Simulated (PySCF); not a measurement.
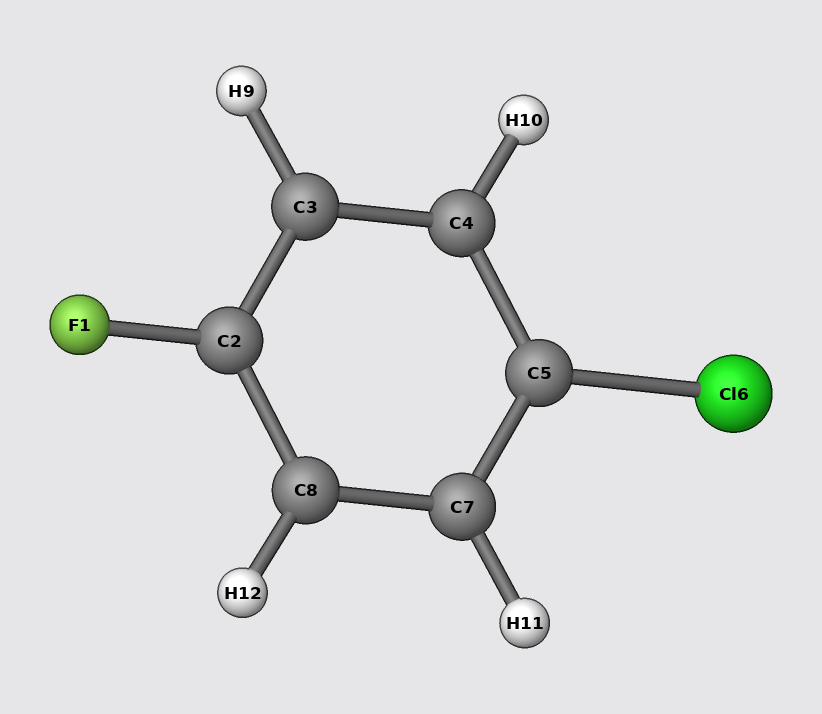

The questions are on isotropic NMR shieldings of the C atoms. The computed structure is the end point of a PBE0-D3(BJ)/def2-SVP optimisation. No frequency run is at hand to confirm it as a minimum. Properties computed with GIAO PBE0/aug-cc-pVDZ NMR shielding, non-relativistic, gas phase (PySCF 2.14.0).

Question: Which C atom is the most shielded (lowest chemical shift)?

Answer: C3, C8 (79.6 ppm).

Question: Which C atom is the least shielded (highest chemical shift)?

Answer: C2 (35.9 ppm).

Question: How wide is the range of C shifts?

Answer: 43.7 ppm.

Give the isotropic NMR shieldings of the C atoms atom by atom.

```csv
atom,σ (ppm)
C2,35.9
C3,79.6
C4,66.6
C5,59.3
C7,66.5
C8,79.6
```

The PBE0/aug-cc-pVDZ NMR shielding run behind this (12 atoms in its input) took 32 s on one thread (processor not recorded).
